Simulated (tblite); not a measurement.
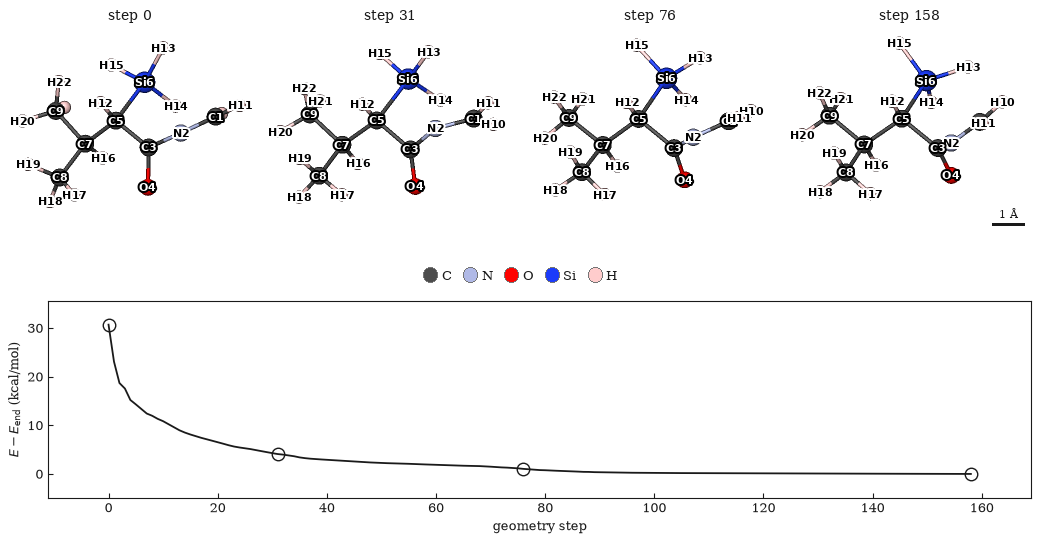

Frames of a relaxation of C6H13NOSi, marked on the history of the run. The picture is a ball-and-stick view, seen at a tilt.

Level of theory: GFN2-xTB geometry optimisation, gas phase in tblite. 

Describe the path.

Answer. H11 moves most after the best rigid fit: 1.72 Å. By element the largest moves are H 1.72 Å, O 1.42 Å, C 0.91 Å, Si 0.59 Å, N 0.51 Å. Among the contacts that change: C3–O4 1.284 → 1.211 Å, C1–N2 1.298 → 1.246 Å, N2–C3 1.406 → 1.361 Å, C7–C8 1.485 → 1.528 Å. Among the angles between lasting bonds that change: C1–N2–C3 121.2° → 134.5°, N2–C3–C5 125.4° → 112.7°, Si6–C5–C7 105.5° → 114.1°. Among other motions, groups turn about C3–C5 by about 50°, C7–C9 by about 45°, C5–Si6 by about 35°. Over 158 geometry steps the energy falls by 30.7 kcal/mol. From step 0 to 31: H19 moves most (0.68 Å), energy −26.6 kcal/mol. From step 31 to 76: H11 moves most (0.77 Å), energy −3.05 kcal/mol. From step 76 to 158: H atoms move most (0.65 Å), energy −1.04 kcal/mol.

| step | E − E(0), kcal/mol |
| --- | --- |
| 0 | 0.00 |
| 1 | -7.61 |
| 2 | -12.01 |
| 3 | -13.14 |
| 4 | -15.49 |
| 5 | -16.40 |
| 6 | -17.35 |
| 7 | -18.28 |
| 8 | -18.74 |
| 9 | -19.37 |
| 10 | -19.86 |
| 18 | -23.59 |
| 26 | -25.59 |
| 33 | -26.90 |
| 41 | -27.88 |
| 49 | -28.40 |
| 57 | -28.71 |
| 65 | -29.01 |
| 72 | -29.36 |
| 80 | -29.94 |
| 88 | -30.29 |
| 96 | -30.46 |
| 103 | -30.52 |
| 111 | -30.56 |
| 119 | -30.60 |
| 127 | -30.62 |
| 135 | -30.64 |
| 142 | -30.66 |
| 150 | -30.69 |
| 158 | -30.70 |

Timing: the GFN2-xTB geometry optimisation behind this (22 atoms in its input) took 1.4 s of wall time on one thread of Arm Neoverse V1, with a peak memory of 0.18 GiB. The host was shared, so the time is rough.
